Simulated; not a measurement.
# TiPH$_{3}$Cl$_{4}$: nudged elastic band (part 1 of 2)

The run: nudged elastic band of TiPH$_{3}$Cl$_{4}$. Method and program: RHF/def2-SVP.

It belongs to a series of runs on one base structure; here: band between the two ends. Figures and captions count atoms from 1; the log counts them from 0 in places.

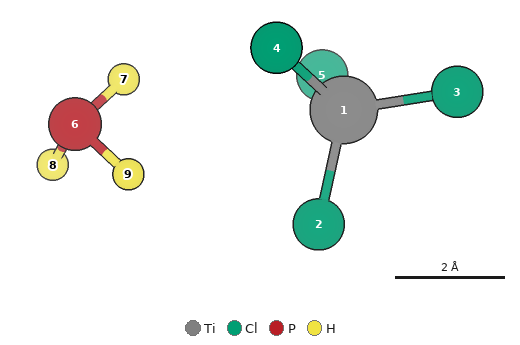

**Figure 1.** The input geometry (ball-and-stick view, seen at an oblique angle; atoms are numbered from 1 in the order of the input). Sticks mark near contacts. Bond lengths as drawn: Cl–Ti 2.17 Å and H–P 1.41 Å.

## Key numbers

| quantity | value |
| --- | --- |
| outcome | converged |
| highest image above the start | 2.819 eV |
| highest image above the end | 1.685 eV |
| hardware | 4 threads of Arm Neoverse V2, 24 GiB of memory available, shared host |
| wall time | 10 min (CPU time 37 min) |
| peak memory | 0.59 GiB |

Whether the highest image is a saddle point, and of what order, was not checked.

## Input
```yaml
crystal:
  periodic: [false, false, false]
  atoms:
    - { symbol: Ti, position_ang: [0.775097, -0.044058, -0.22083] }
    - { symbol: Cl, position_ang: [1.04495, -0.030574, 1.931766] }
    - { symbol: Cl, position_ang: [2.699668, 0.178219, -1.192795] }
    - { symbol: Cl, position_ang: [-0.520666, 1.597493, -0.79488] }
    - { symbol: Cl, position_ang: [-0.130242, -1.920126, -0.824902] }
    - { symbol: P, position_ang: [-3.839775, 0.150097, 1.63393] }
    - { symbol: H, position_ang: [-3.379982, -0.574391, 0.511761] }
    - { symbol: H, position_ang: [-4.172276, -0.990741, 2.397959] }
    - { symbol: H, position_ang: [-2.560275, 0.321982, 2.207391] }
basis:
  gaussian: { orbitals: def2-SVP }
hamiltonian:
  xc: hf
neb:
  order_check: false
  images: 7
  f_tol: 0.03
  max_iterations: 60
  final_atoms:
    - { symbol: Ti, position_ang: [-0.75507214, 0.11261151, -0.67343435] }
    - { symbol: Cl, position_ang: [-0.11948613, -1.08494274, 3.81073373] }
    - { symbol: Cl, position_ang: [0.6987913, 1.19738186, 0.58885981] }
    - { symbol: Cl, position_ang: [-1.29428237, 1.01202884, -2.59645317] }
    - { symbol: Cl, position_ang: [-0.52683069, -2.0696281, -0.69599207] }
    - { symbol: P, position_ang: [-2.79476642, 0.55721074, 0.58299583] }
    - { symbol: H, position_ang: [-3.50293601, -0.45763417, -0.10169163] }
    - { symbol: H, position_ang: [-2.37385146, -0.26025076, 1.65674913] }
    - { symbol: H, position_ang: [0.58493292, -0.31887618, 3.07763272] }
  initial_path:
    images:
      - { positions_ang: [[0.775097, -0.044058, -0.22083], [1.04495, -0.030574, 1.931766], [2.699668, 0.178219, -1.192795], [-0.520666, 1.597493, -0.79488], [-0.130242, -1.920126, -0.824902], [-3.839775, 0.150097, 1.63393], [-3.379982, -0.574391, 0.511761], [-4.172276, -0.990741, 2.397959], [-2.560275, 0.321982, 2.207391]] }
      - { positions_ang: [[0.58286041, -0.03096913, -0.16234058], [0.77637479, -0.01426005, 2.1320165], [2.58749595, 0.14100846, -1.0813657], [-0.67157002, 1.67810443, -0.79852967], [-0.36644257, -1.9269344, -0.81150592], [-3.52628501, 0.10843027, 1.43478438], [-3.36756973, -0.6606435, 0.39206607], [-3.79116652, -0.85076243, 2.34700319], [-2.30719829, 0.24392735, 2.19727172]] }
      - { positions_ang: [[0.39062381, -0.01788027, -0.10385116], [0.50779959, 0.0020539, 2.332267], [2.47532389, 0.10379792, -0.9699364], [-0.82247403, 1.75871586, -0.80217933], [-0.60264314, -1.9337428, -0.79810985], [-3.21279502, 0.06676354, 1.23563877], [-3.35515747, -0.746896, 0.27237114], [-3.41005705, -0.71078385, 2.29604738], [-2.05412159, 0.1658727, 2.18715245]] }
      - { positions_ang: [[0.19838722, -0.0047914, -0.04536174], [0.23922438, 0.01836785, 2.53251751], [2.36315184, 0.06658738, -0.85850709], [-0.97337805, 1.83932729, -0.805829], [-0.83884371, -1.9405512, -0.78471377], [-2.89930502, 0.02509681, 1.03649315], [-3.3427452, -0.83314851, 0.15267622], [-3.02894757, -0.57080528, 2.24509157], [-1.80104488, 0.08781805, 2.17703317]] }
      - { positions_ang: [[0.00615063, 0.00829747, 0.01312768], [-0.02935083, 0.0346818, 2.73276801], [2.25097979, 0.02937684, -0.74707779], [-1.12428207, 1.91993872, -0.80947867], [-1.07504429, -1.94735959, -0.7713177], [-2.58581503, -0.01656992, 0.83734753], [-3.33033294, -0.91940101, 0.03298129], [-2.6478381, -0.43082671, 2.19413576], [-1.54796817, 0.0097634, 2.16691389]] }
      - { positions_ang: [[-0.18415506, 0.03437598, -0.15851283], [-0.05188465, -0.24522433, 3.00225944], [1.86293267, 0.3213781, -0.41309339], [-1.16678214, 1.69296125, -1.25622229], [-0.93799089, -1.97792672, -0.75248629], [-2.63805288, 0.12687524, 0.77375961], [-3.3734837, -0.8039593, -0.00068694], [-2.57934144, -0.38818272, 2.0597891], [-1.0147429, -0.07239649, 2.3945936]] }
      - { positions_ang: [[-0.37446076, 0.06045449, -0.33015334], [-0.07441848, -0.52513047, 3.27175087], [1.47488554, 0.61337935, -0.07910899], [-1.20928222, 1.46598378, -1.70296592], [-0.80093749, -2.00849385, -0.73365488], [-2.69029073, 0.27032041, 0.71017168], [-3.41663447, -0.68851759, -0.03435517], [-2.51084478, -0.34553873, 1.92544245], [-0.48151763, -0.15455639, 2.6222733]] }
      - { positions_ang: [[-0.56476645, 0.086533, -0.50179384], [-0.09695231, -0.8050366, 3.5412423], [1.08683842, 0.9053806, 0.25487541], [-1.25178229, 1.23900631, -2.14970955], [-0.66388409, -2.03906097, -0.71482348], [-2.74252857, 0.41376557, 0.64658375], [-3.45978524, -0.57307588, -0.0680234], [-2.44234812, -0.30289475, 1.79109579], [0.05170764, -0.23671628, 2.84995301]] }
      - { positions_ang: [[-0.75507214, 0.11261151, -0.67343435], [-0.11948613, -1.08494274, 3.81073373], [0.6987913, 1.19738186, 0.58885981], [-1.29428237, 1.01202884, -2.59645317], [-0.52683069, -2.0696281, -0.69599207], [-2.79476642, 0.55721074, 0.58299583], [-3.50293601, -0.45763417, -0.10169163], [-2.37385146, -0.26025076, 1.65674913], [0.58493292, -0.31887618, 3.07763272]] }
```

Launch command:
```bash
dft run input.yaml --threads 4 --pin off --max-ram 5120MiB --backend cpu --events-out ev --progress --plain --runs-dir out
```

## Log
```
Engine: dft, aarch64-unknown-linux-gnu
Functional definition: HF
  exchange = exact_x
  correlation = 0
1427 factors; integrals over basis functions are off by at most 2.3e-4 eV
mean field evaluation 1: about -82396.9511 eV, gradient 4.4e1 eV
mean field evaluation 2: about -82397.0590 eV, gradient 4.4e1 eV
mean field evaluation 4: about -82404.3206 eV, gradient 9.5e0 eV
mean field evaluation 8: about -82404.6153 eV, gradient 1.9e-1 eV
mean field -82404.61584979 eV, -3028.3137766252 hartree, gradient 2.4e-5 eV, S^2 0.000000; 0 other end points of the search recorded, 0 dependent functions left out
the calculation of the forces begins
reference -82404.61584979 eV, -3028.3137766252 hartree; 54, 54 occupied and 82, 82 virtual orbitals, 1427 factors
1420 factors; integrals over basis functions are off by at most 5.1e-4 eV
mean field evaluation 16: about -82402.7940 eV, gradient 1.3e1 eV
mean field -82403.48148561 eV, -3028.2720895101 hartree, gradient 9.4e-6 eV, S^2 0.000000; 0 other end points of the search recorded, 0 dependent functions left out
[... from here on the field's lines of each further geometry are left out, up to the last ...]
NEB iter   1: max|band force component| = 4.281e1 eV/Å  barrier→ = 11.0043 eV  barrier← = 9.8700 eV  Δτ_max = 0.2000 Å  (706 SCF iters)
NEB iter   2: max|band force component| = 6.508e0 eV/Å  barrier→ = 4.5312 eV  barrier← = 3.3968 eV  Δτ_max = 0.2000 Å  (353 SCF iters)
NEB iter   3: max|band force component| = 4.024e0 eV/Å  barrier→ = 3.3097 eV  barrier← = 2.1754 eV  Δτ_max = 0.2000 Å  (340 SCF iters)
NEB iter   4: max|band force component| = 1.108e0 eV/Å  barrier→ = 2.8177 eV  barrier← = 1.6834 eV  Δτ_max = 0.1970 Å  (316 SCF iters)
NEB iter   5: max|band force component| = 3.396e0 eV/Å  barrier→ = 2.7825 eV  barrier← = 1.6482 eV  Δτ_max = 0.1002 Å  (325 SCF iters)
NEB iter   6: max|band force component| = 9.003e-1 eV/Å  barrier→ = 2.5671 eV  barrier← = 1.4327 eV  Δτ_max = 0.1965 Å  (304 SCF iters)
NEB iter   7: max|band force component| = 8.199e-1 eV/Å  barrier→ = 2.9109 eV  barrier← = 1.7765 eV  Δτ_max = 0.2000 Å  (307 SCF iters)
NEB iter   8: max|band force component| = 1.357e0 eV/Å  barrier→ = 2.8655 eV  barrier← = 1.7312 eV  Δτ_max = 0.1000 Å  (295 SCF iters)
NEB iter   9: max|band force component| = 1.169e0 eV/Å  barrier→ = 2.8134 eV  barrier← = 1.6791 eV  Δτ_max = 0.1000 Å  (306 SCF iters)
NEB iter  10: max|band force component| = 1.803e0 eV/Å  barrier→ = 2.8007 eV  barrier← = 1.6663 eV  CI = image 3  Δτ_max = 0.1992 Å  (300 SCF iters)
NEB iter  11: max|band force component| = 7.578e-1 eV/Å  barrier→ = 2.9573 eV  barrier← = 1.8230 eV  CI = image 3  Δτ_max = 0.2000 Å  (316 SCF iters)
NEB iter  12: max|band force component| = 4.820e-1 eV/Å  barrier→ = 2.9923 eV  barrier← = 1.8579 eV  CI = image 3  Δτ_max = 0.1983 Å  (315 SCF iters)
NEB iter  13: max|band force component| = 4.725e-1 eV/Å  barrier→ = 2.9587 eV  barrier← = 1.8243 eV  CI = image 3  Δτ_max = 0.1927 Å  (310 SCF iters)
NEB iter  14: max|band force component| = 3.362e-1 eV/Å  barrier→ = 2.9382 eV  barrier← = 1.8039 eV  CI = image 3  Δτ_max = 0.2000 Å  (296 SCF iters)
NEB iter  15: max|band force component| = 3.795e-1 eV/Å  barrier→ = 2.9249 eV  barrier← = 1.7905 eV  CI = image 3  Δτ_max = 0.1005 Å  (310 SCF iters)
NEB iter  16: max|band force component| = 7.308e-1 eV/Å  barrier→ = 2.9119 eV  barrier← = 1.7775 eV  CI = image 3  Δτ_max = 0.0505 Å  (306 SCF iters)
NEB iter  17: max|band force component| = 3.017e-1 eV/Å  barrier→ = 2.9027 eV  barrier← = 1.7683 eV  CI = image 3  Δτ_max = 0.1017 Å  (308 SCF iters)
NEB iter  18: max|band force component| = 1.063e-1 eV/Å  barrier→ = 2.8866 eV  barrier← = 1.7523 eV  CI = image 3  Δτ_max = 0.2000 Å  (300 SCF iters)
NEB iter  19: max|band force component| = 3.174e-1 eV/Å  barrier→ = 2.8724 eV  barrier← = 1.7381 eV  CI = image 3  Δτ_max = 0.0999 Å  (310 SCF iters)
NEB iter  20: max|band force component| = 1.589e-1 eV/Å  barrier→ = 2.8602 eV  barrier← = 1.7258 eV  CI = image 3  Δτ_max = 0.2000 Å  (302 SCF iters)
NEB iter  21: max|band force component| = 1.675e-1 eV/Å  barrier→ = 2.8493 eV  barrier← = 1.7150 eV  CI = image 3  Δτ_max = 0.0999 Å  (303 SCF iters)
NEB iter  22: max|band force component| = 4.662e-1 eV/Å  barrier→ = 2.8409 eV  barrier← = 1.7065 eV  CI = image 3  Δτ_max = 0.0506 Å  (291 SCF iters)
NEB iter  23: max|band force component| = 2.758e-1 eV/Å  barrier→ = 2.8368 eV  barrier← = 1.7024 eV  CI = image 3  Δτ_max = 0.0502 Å  (294 SCF iters)
NEB iter  24: max|band force component| = 1.925e-1 eV/Å  barrier→ = 2.8334 eV  barrier← = 1.6991 eV  CI = image 3  Δτ_max = 0.0500 Å  (296 SCF iters)
NEB iter  25: max|band force component| = 1.746e-1 eV/Å  barrier→ = 2.8305 eV  barrier← = 1.6961 eV  CI = image 3  Δτ_max = 0.0500 Å  (296 SCF iters)
NEB iter  26: max|band force component| = 6.051e-1 eV/Å  barrier→ = 2.8281 eV  barrier← = 1.6937 eV  CI = image 3  Δτ_max = 0.0252 Å  (295 SCF iters)
NEB iter  27: max|band force component| = 2.008e-1 eV/Å  barrier→ = 2.8270 eV  barrier← = 1.6926 eV  CI = image 3  Δτ_max = 0.0499 Å  (299 SCF iters)
NEB iter  28: max|band force component| = 2.089e-1 eV/Å  barrier→ = 2.8255 eV  barrier← = 1.6911 eV  CI = image 3  Δτ_max = 0.0990 Å  (296 SCF iters)
NEB iter  29: max|band force component| = 1.993e-1 eV/Å  barrier→ = 2.8244 eV  barrier← = 1.6900 eV  CI = image 3  Δτ_max = 0.0989 Å  (290 SCF iters)
NEB iter  30: max|band force component| = 1.845e-1 eV/Å  barrier→ = 2.8236 eV  barrier← = 1.6892 eV  CI = image 3  Δτ_max = 0.1952 Å  (290 SCF iters)
NEB iter  31: max|band force component| = 3.263e-1 eV/Å  barrier→ = 2.8231 eV  barrier← = 1.6887 eV  CI = image 3  Δτ_max = 0.0995 Å  (288 SCF iters)
NEB iter  32: max|band force component| = 2.847e-1 eV/Å  barrier→ = 2.8226 eV  barrier← = 1.6882 eV  CI = image 3  Δτ_max = 0.0998 Å  (293 SCF iters)
NEB iter  33: max|band force component| = 1.106e-1 eV/Å  barrier→ = 2.8221 eV  barrier← = 1.6878 eV  CI = image 3  Δτ_max = 0.1830 Å  (290 SCF iters)
NEB iter  34: max|band force component| = 1.069e-1 eV/Å  barrier→ = 2.8217 eV  barrier← = 1.6873 eV  CI = image 3  Δτ_max = 0.1777 Å  (300 SCF iters)
NEB iter  35: max|band force component| = 1.098e-1 eV/Å  barrier→ = 2.8212 eV  barrier← = 1.6868 eV  CI = image 3  Δτ_max = 0.0891 Å  (296 SCF iters)
NEB iter  36: max|band force component| = 7.941e-2 eV/Å  barrier→ = 2.8207 eV  barrier← = 1.6863 eV  CI = image 3  Δτ_max = 0.0879 Å  (293 SCF iters)
NEB iter  37: max|band force component| = 6.359e-2 eV/Å  barrier→ = 2.8204 eV  barrier← = 1.6860 eV  CI = image 3  Δτ_max = 0.0891 Å  (293 SCF iters)
NEB iter  38: max|band force component| = 4.212e-2 eV/Å  barrier→ = 2.8202 eV  barrier← = 1.6859 eV  CI = image 3  Δτ_max = 0.0568 Å  (296 SCF iters)
NEB iter  39: max|band force component| = 3.025e-2 eV/Å  barrier→ = 2.8197 eV  barrier← = 1.6853 eV  CI = image 3  Δτ_max = 0.0465 Å  (297 SCF iters)
NEB iter  40: max|band force component| = 3.364e-2 eV/Å  barrier→ = 2.8195 eV  barrier← = 1.6852 eV  CI = image 3  Δτ_max = 0.0232 Å  (302 SCF iters)
```
